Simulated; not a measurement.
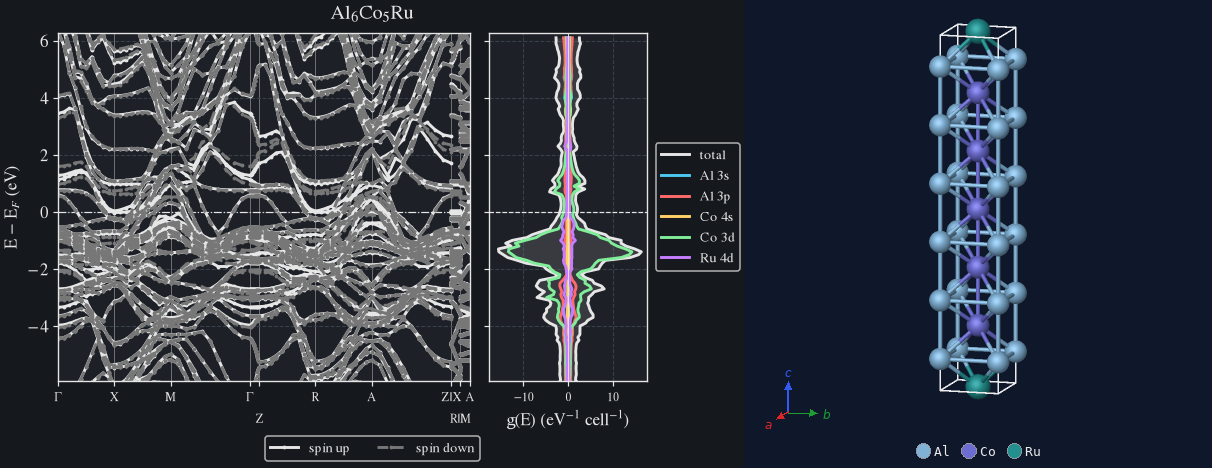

Band structure and density of states, beside the structure. Energies are counted from the Fermi level. The partial curves are projected on Löwdin-orthogonalised atomic shells. Spin-down states are drawn negative.

System: Al6Co5Ru, space group P4/mmm (No. 123), 12 atoms in the cell.

DFT r2SCAN, scalar-relativistic, plane waves, PAW, spin-polarised, 14×14×4 k mesh.

### Is there a gap at the Fermi level?

A metal: bands cross the Fermi level along this path.

### How spin-polarised are the states at the Fermi level?

At the Fermi level spin up gives about 2.1 and spin down about 1.9 states per eV, a polarisation (up − down)/(up + down) of about 0.0.

### Which states dominate at the Fermi level?

By projected weight, the states within 0.3 eV of the Fermi level are Co 3d (55 %), Ru 4d (25 %) and Al 3p (15 %).

The run may have settled in a state above the lowest, so this need not be the ground state. The structure is an invented one, so it need not be a known or stable phase. Some starting moments didn't survive the run.

A run of the r2SCAN single point behind this (12 atoms in its input) needed 17 min of wall time on 4 threads of Intel Xeon Platinum 8259CL (Skylake/Cascade Lake), with a peak memory of 2.8 GiB. The host was shared with other jobs. The program was a development build.
